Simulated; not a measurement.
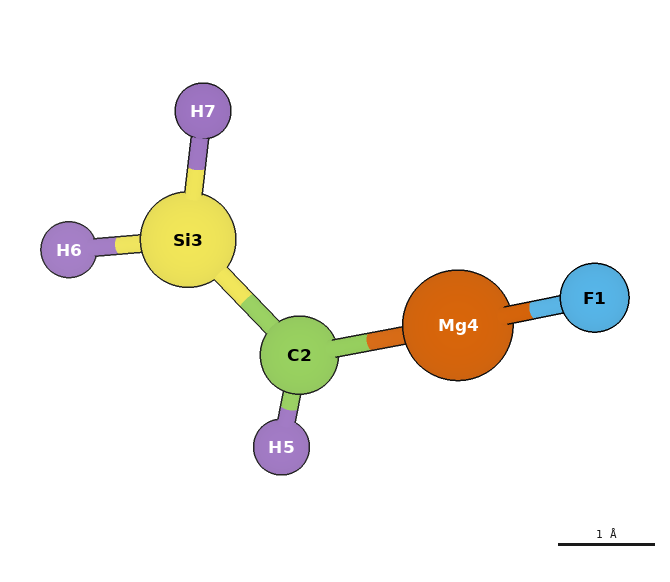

Atoms carry their numbers in the input. The computed structure is the end point of a PBE0-D4/def2-TZVP optimisation. No frequency run is at hand to confirm it as a minimum.

List the bonds and their lengths.

| bond | length (Å) |
| --- | --- |
| F1–Mg4 | 1.757 |
| C2–Si3 | 1.700 |
| C2–Mg4 | 2.028 |
| C2–H5 | 1.090 |
| Si3–H6 | 1.486 |
| Si3–H7 | 1.484 |

Cost: the PBE0-D4/def2-TZVP run behind this (7 atoms in its input) needed 37 s on 2 threads of Intel Xeon Platinum 8259CL. The host was shared, and the program was a development build.
